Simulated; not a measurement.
PtSe₂: single-point calculation

The run: single-point calculation of PtSe₂ (Fd-3m, 6 atoms in the cell). Method and program: DFT PBE, scalar-relativistic, plane waves, PAW, no spin polarisation.

The structure was made by swapping elements on the sites of another compound; it need not be a known phase. It belongs to a series of runs on one base structure; here: cubic Laves (C15) type (Fd-3m, No. 227); cell x1. Figures and captions count atoms from 1; the log counts them from 0 in places.

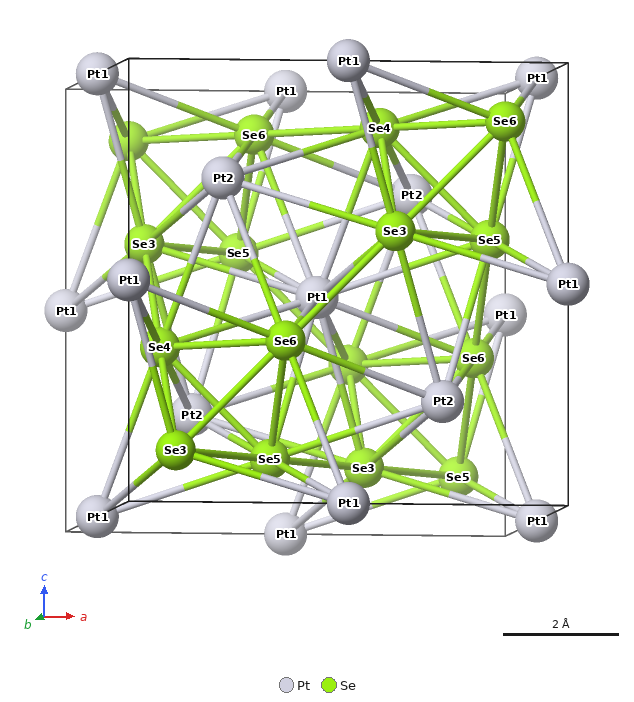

Fig. 1: The structure as given in the input (ball-and-stick view of the cell 4 times as large as that of the calculation, set on its symmetry axes, seen at an oblique angle; atoms are numbered from 1 in the order of the input).

### Results in brief

- outcome: converged
- space group (tolerance 0.01 Å): Fd-3m (227)
- electrons treated: 100
- free energy: −46915.8979 eV
- Fermi energy: 13.547 eV
- gap on the k-point mesh: none (metallic)
- pressure: 0.39 GPa
- largest force (length of the vector): under 0.001 eV/Å
- hardware: 1 thread of Arm Neoverse V1, 24 GiB of memory available, shared host
- wall time: 6.7 s
- peak memory: 0.41 GiB

### Notes

Spin–orbit coupling is left out, which matters for Pt.

### Input
```yaml
crystal:
  lattice:
    - [0.0, 3.8886305689, 3.8886305689]
    - [3.8886305689, 0.0, 3.8886305689]
    - [3.8886305689, 3.8886305689, 0.0]
  atoms:
    - { symbol: Pt, position: [0.5, 0.5, 0.5] }
    - { symbol: Pt, position: [0.75, 0.75, 0.75] }
    - { symbol: Se, position: [0.125, 0.125, 0.125] }
    - { symbol: Se, position: [0.625, 0.125, 0.125] }
    - { symbol: Se, position: [0.125, 0.125, 0.625] }
    - { symbol: Se, position: [0.125, 0.625, 0.125] }
basis:
  ecutwfc: 420
kpoints:
  mp_grid: { grid: [6, 6, 6] }
hamiltonian:
  xc: pbe
scf:
  occupations: { method: gaussian, width: 0.1 }
output:
  forces: true
  stress: true
  eigenvalues: true
```

Command:
```bash
dft run input.yaml --threads 1 --pin off --max-ram 2560MiB --backend cpu --events-out ev --progress --plain --runs-dir out
```

### Output
```
Engine: dft, aarch64-unknown-linux-gnu
Pseudopotentials: kind: paw
Pseudopotential: Pt, paw, valence charge 18, recommended cutoff 420 eV (normal), Pt.paw
Pseudopotential: Se, paw, valence charge 16, recommended cutoff 420 eV (normal), Se.paw
Functional definition: PBE
  parameter kappa = 0.804
  parameter beta = 0.06672455060314922
  exchange = pbe_x(kappa = kappa, mu = beta*pi^2/3)
  correlation = pbe_c(beta = beta)
Crystal: 6 atoms, lattice volume = 117.603 Å³
Basis set: ecut = 420 eV, 2277 PW (Γ), exchange–correlation on 80×80×80 points (8 copies of the dense FFT grid, shifted against one another)
Bands: 60, of which v1, the nominal top of the filled ones, is band 50 counted from 1 (49 counted from 0)
Symmetry: 48 space group operations
Space group: Fd-3m (ITA 227), of the structure as read, at distance tolerance 4.9e-5 Å
k-points: 16 of 216
Non-local potential: Pt, projectors of the file, l = 0: 3, l = 1: 2, l = 2: 2, l = 3: 1
Non-local potential: Se, projectors of the file, l = 0: 2, l = 1: 2, l = 2: 3, l = 3: 1
PAW form: soft (Blöchl's): semilocal exchange-correlation on the pseudo side does not see the compensation charge
PAW one-centre angular grid: Pt, 590 points (default); XC on 64 Gauss nodes
PAW one-centre angular grid: Se, 590 points (default); XC on 64 Gauss nodes
Initial density: superposition of atomic densities (neutral atoms: chi_scale 0, normalization atom), corrected by the library's trained network
Initial wavefunctions: pseudopotential atomic-orbital guess
Functional: x = pbe(κ = 0.804, μ = 0.2195149727645171), c = pbe(β = 0.06672455060314922)
SCF iter   1: F=—  HF=-46915.915072 eV  |F-HF|=—  |Δ(HF+E_count)|=         —  Δρ=7.71e-3  dr2=1.21e-1  ethr=1.77e-3  ⟨swp⟩=6.9  Hψ=3318  notcnv=0  defer=1
preconditioner: auto → Kerker (q_TF=auto, 2.656 Å⁻¹)  [metal: Δε(μ)=0.021 eV  Ē_g=8.050 eV  σ=0.100 eV  W_gap=0.12  n_scr=26 (ndim 8)  ℏωp=22.7 eV  f_vac=0.000  D(μ)=8.27/eV (n_scr^D=88)]
SCF iter   2: F=—  HF=-46915.903157 eV  |F-HF|=—  |Δ(HF+E_count)|=   1.19e-2  Δρ=3.90e-3  dr2=3.13e-2  ethr=1.21e-4  ⟨swp⟩=1.0  Hψ=1104  notcnv=0  defer=1
SCF iter   3: F=—  HF=-46915.897929 eV  |F-HF|=—  |Δ(HF+E_count)|=   5.23e-3  Δρ=6.37e-4  dr2=6.70e-4  ethr=3.13e-5  ⟨swp⟩=2.0  Hψ=992  notcnv=0  defer=1
SCF iter   4: F=—  HF=-46915.897905 eV  |F-HF|=—  |Δ(HF+E_count)|=   2.38e-5  Δρ=1.91e-4  dr2=3.10e-5  ethr=6.70e-7  ⟨swp⟩=2.1  Hψ=1300  notcnv=0  defer=1
SCF iter   5: F=—  HF=-46915.897903 eV  |F-HF|=—  |Δ(HF+E_count)|=   2.16e-6  Δρ=7.23e-5  dr2=6.81e-6  ethr=3.10e-8  ⟨swp⟩=2.0  Hψ=1576  notcnv=0  defer=1
SCF iter   6: F=—  HF=-46915.897901 eV  |F-HF|=—  |Δ(HF+E_count)|=   1.66e-6  Δρ=1.76e-5  dr2=3.18e-7  ethr=6.81e-9  ⟨swp⟩=2.0  Hψ=1532  notcnv=0  defer=1
SCF iter   7: F=-46915.897901 eV  HF=-46915.897901 eV  |F-HF|=6.74e-9  |Δ(HF+E_count)|=   1.59e-7  Δρ=4.60e-6  dr2=2.54e-8  ethr=1.00e-10  ⟨swp⟩=8.1  Hψ=3889  notcnv=0
SCF 1 converged in 7 iterations: F = -46915.897901 eV  dr2 = 2.54e-8
  greatest PAW one-centre occupation: 1.000 electrons in one spin orbital (limit 2), on the Pt atom at site 1 (counted from 0), in its partial waves of l = 0
```

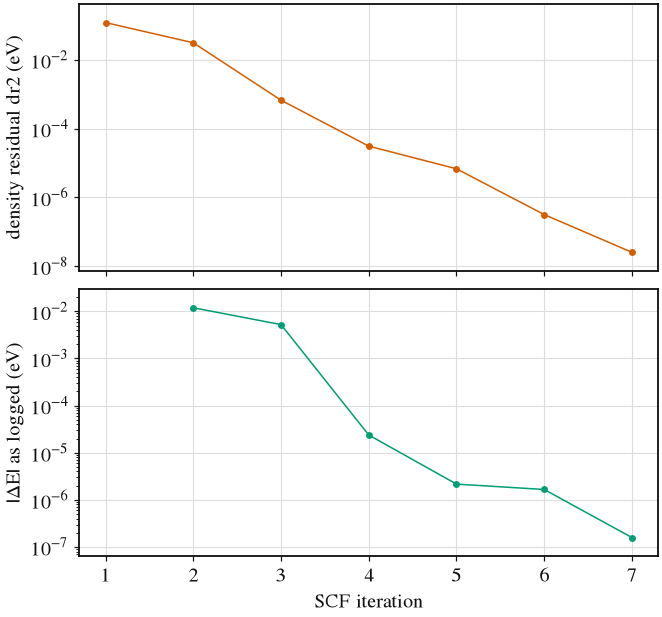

Fig. 2: Convergence of the self-consistent field: density residual dr2 and size of the energy change against the SCF iteration. The residual falls at every step.

```
SCF converged after 7 iterations
Free energy (F): -46915.897901 eV
Harris-Foulkes:  -46915.897901 eV  (|F-HF|=6.74e-9)
Internal energy: -46915.851645 eV  (E = F + TS)
E sigma→0 (E₀):  -46915.874773 eV
Entropy (-TS):   -0.046257 eV (-7.709 meV/atom)
Fermi energy:    13.546974 eV
--- Per-component energies (eV) ---
  E_band       = -1811.293447
  E_kinetic    = 1743.701680
  E_local      = -11928.545390  (includes V_loc(G=0)·N_el)
  E_nonlocal   = -1967.131026
  E_hartree    = 5522.390382
  E_xc         = -934.315484
  E_vxc        = -990.090520  (∫ρ·V_xc dr)
  E_paw        = -26560.322467  (= ΣΔE_a)
  E_vpaw       = 285.991249  (= ΣTr[D̂ρ^β])
  E_aug_tail   = -0.001867  (compensation charges beyond the density's cutoff)
  E_ewald      = -12791.627473
  E_smearing   = -0.046257  (= −TS)
  E_closure    = -0.000000  (closes the sum)
  Σ components = -46915.897901   (vs F -46915.897901, Δ=0.00e0)
--- Forces (eV/Å), atoms counted from 1 ---
  atom   1  Pt     0.00000000    -0.00000000    -0.00000000
  atom   2  Pt     0.00000000     0.00000000     0.00000000
  atom   3  Se     0.00000000     0.00000000     0.00000000
  atom   4  Se     0.00000000    -0.00000000     0.00000000
  atom   5  Se     0.00000000    -0.00000000    -0.00000000
  atom   6  Se    -0.00000000    -0.00000000     0.00000000
  max |Σ_I F_I| component: 1.85e-17 eV/Å
--- Stress (GPa, compression-positive) ---
        0.386965       0.000000       0.000000
        0.000000       0.386965       0.000000
       -0.000000      -0.000000       0.386965
  P = ⅓ Tr σ = 0.3870 GPa (3.870 kbar)
--- Band table (eV; the first three rows and the last of 16) ---
  k-point 0: bands = ["-83.3500", "-83.3490", "-37.6333", "-37.6333", "-37.6333", "-37.6198", "-37.6198", "-37.6198", "-35.4126", "-35.4026", "-35.4026", "-35.4026", "-35.4018", "-35.4018", "-35.3791", "-35.3791", "-35.3791", "-35.3752", "-35.3752", "-35.3752", "-35.3738", "-35.3738", "-35.3738", "-35.3720", "-35.3720", "-35.3621", "-35.3621", "-35.3621", "-3.2446", "1.1640", "1.1640", "1.1640", "4.7737", "7.3786", "7.3786", "7.3786", "8.4605", "8.4605", "10.7556", "11.6700", "11.6700", "11.6700", "12.4842", "12.4842", "13.0643", "13.0643", "13.0643", "13.4647", "13.4647", "15.2429", "15.2429", "15.2429", "16.0947", "16.0947", "16.0947", "16.1219", "16.6103", "16.6103", "16.6103", "21.9076"]
  k-point 1: bands = ["-83.3500", "-83.3491", "-37.6336", "-37.6336", "-37.6330", "-37.6201", "-37.6195", "-37.6195", "-35.4112", "-35.4021", "-35.4021", "-35.4019", "-35.3998", "-35.3998", "-35.3797", "-35.3787", "-35.3787", "-35.3767", "-35.3755", "-35.3755", "-35.3742", "-35.3742", "-35.3738", "-35.3722", "-35.3722", "-35.3640", "-35.3640", "-35.3621", "-3.1097", "0.6223", "1.1257", "1.1257", "5.3419", "7.3880", "7.5632", "7.5632", "8.6299", "8.6299", "11.3115", "11.5645", "11.5645", "11.7337", "12.4300", "12.4300", "12.6384", "12.9015", "12.9015", "13.2295", "13.2295", "14.7165", "14.7165", "14.8824", "15.2636", "15.4000", "16.4313", "16.4313", "16.9028", "16.9028", "18.3264", "22.2833"]
  k-point 2: bands = ["-83.3498", "-83.3492", "-37.6340", "-37.6340", "-37.6323", "-37.6209", "-37.6191", "-37.6191", "-35.4087", "-35.4019", "-35.4019", "-35.3987", "-35.3935", "-35.3935", "-35.3841", "-35.3787", "-35.3787", "-35.3780", "-35.3775", "-35.3775", "-35.3745", "-35.3745", "-35.3738", "-35.3725", "-35.3725", "-35.3680", "-35.3680", "-35.3621", "-2.7557", "-0.3075", "1.0525", "1.0525", "5.9057", "7.8943", "7.8943", "8.2132", "9.2295", "9.2295", "11.1452", "11.1452", "11.2582", "11.8703", "12.2484", "12.2484", "12.5461", "12.5461", "12.9453", "13.0450", "13.0450", "13.1643", "13.7095", "13.7095", "14.9405", "15.3056", "16.4950", "16.4950", "18.4405", "18.4405", "20.0840", "21.4930"]
  k-point 15: bands = ["-83.3495", "-83.3495", "-37.6352", "-37.6352", "-37.6266", "-37.6266", "-37.6179", "-37.6179", "-35.4016", "-35.4016", "-35.3963", "-35.3963", "-35.3881", "-35.3881", "-35.3864", "-35.3864", "-35.3798", "-35.3798", "-35.3772", "-35.3772", "-35.3754", "-35.3754", "-35.3739", "-35.3739", "-35.3723", "-35.3723", "-35.3683", "-35.3683", "-1.7000", "-1.7000", "0.8573", "0.8573", "7.3761", "7.3761", "8.6759", "8.6759", "10.1472", "10.1472", "10.4959", "10.4959", "11.3627", "11.3627", "11.9256", "11.9256", "12.2886", "12.2886", "12.5881", "12.5881", "12.9770", "12.9770", "13.7649", "13.7649", "15.5252", "15.5252", "15.5998", "15.5998", "18.8902", "18.8902", "20.3033", "20.3033"]
```

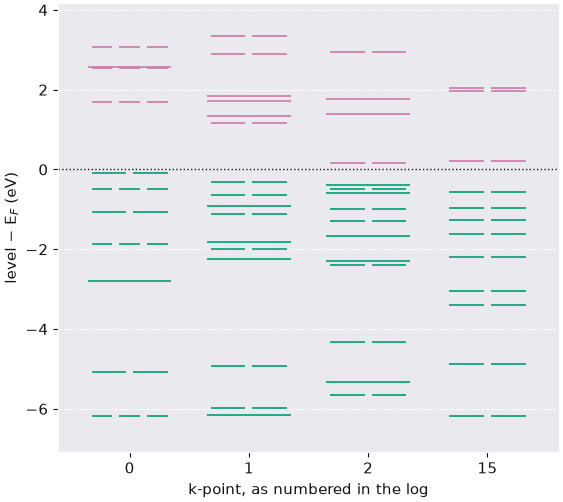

Fig. 3: Kohn–Sham levels near the Fermi level (dotted) at the few k-points that the log prints; levels within 0.02 eV of each other stand side by side. The system is metallic on the full mesh.
